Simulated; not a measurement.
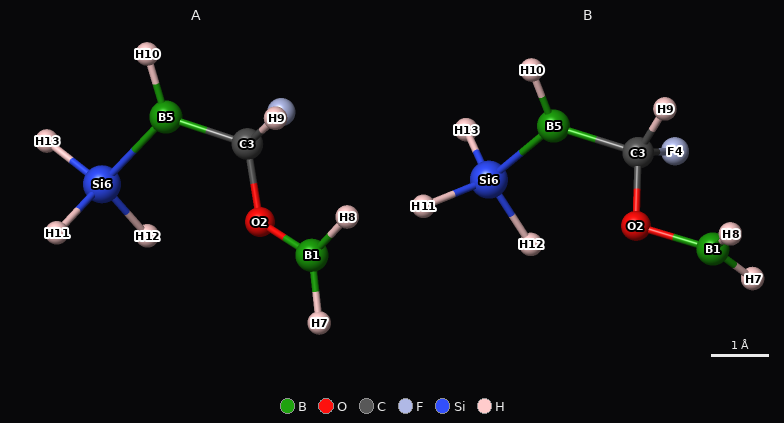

Two geometries of CH7B2FOSi (coarse preliminary run), drawn at one scale. One is the start of a relaxation, the other its converged end. A ball-and-stick model, seen at a tilt.

Computed with RKS PBE-D4/def2-SVP. Settings: force threshold 0.03 eV/Å; at most 200 steps.

Which geometry has the lower energy?

Structure A is the relaxed one. The start comes from a force field. Over 21 accepted moves (23 points after the start) the energy falls by 28.4 kcal/mol. Largest force component: 3.1 eV/Å at the start, 0.018 eV/Å at the end. The line search rejected the trial steps at points 7, 9 of the run, counted from 0. The forces were under the threshold at step 12 (counted from 0), but the run went on from there. The largest move after the best rigid fit is that of H7, 1.22 Å. Largest moves by element: H 1.22 Å, F 0.72 Å, O 0.55 Å, B 0.20 Å, C 0.17 Å, Si 0.12 Å. Among the contacts that change: B1–O2 1.472 → 1.362 Å, B5–Si6 1.927 → 2.018 Å, B1–H7 1.132 → 1.213 Å, Si6–H13 1.431 → 1.506 Å. Among the angles between lasting bonds that change: B5–C3–H9 107.7° → 120.6°, B1–O2–C3 109.0° → 121.8°, F4–C3–B5 104.0° → 92.1°. Among other motions, groups turn about B1–O2 by about 90°, O2–C3 by about 35°, C3–B5 by about 30°. The run took 41 s on 4 threads of Arm Neoverse V1 (shared host).
